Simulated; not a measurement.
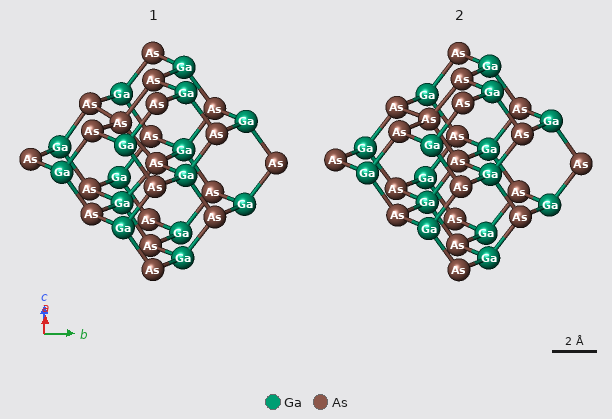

Two geometries of a defect cell of composition Ga31As33, drawn at one scale. One is the start of a relaxation, the other its converged end. The picture is a ball-and-stick view of the atoms within 5.8 Å of the atom that moves most (axes of the cell of the calculation (origin shifted)), seen from a free direction.

Level of theory: DFT, PBEsol, PAW, plane waves. Settings: plane-wave cutoff 420 eV; k-point mesh 1 × 1 × 1; mesh shifted by (0.25, 0.25, 0.25); no spin polarisation; atoms relaxed in a fixed cell; force threshold 0.03 eV/Å; at most 80 steps.

> Which of the two is the end point?

Structure 1 is the relaxed one. Over 4 geometry steps the energy falls by 0.742 eV per cell of the calculation. The largest force component goes from 1.4 to 0.0091 eV/Å. The largest move is that of an As atom, 0.23 Å roughly along [−1 3 −1]. By element the largest moves are As 0.23 Å, Ga 0.11 Å. The lattice vectors keep their values. Some distances before and after: As–As 2.427 → 2.567 Å, As–As 2.459 → 2.567 Å, As–Ga 2.387 → 2.479 Å, As–As 2.451 → 2.539 Å. Bond angles that change, for instance: Ga–As–As 110.6° → 99.7°, As–As–As 112.2° → 103.3°, As–As–As 110.4° → 103.3°. The run took 8.3 s on 1 × NVIDIA GB300 Max-Q with 8 threads of Arm Neoverse-V2, peak memory 2.3 GiB.
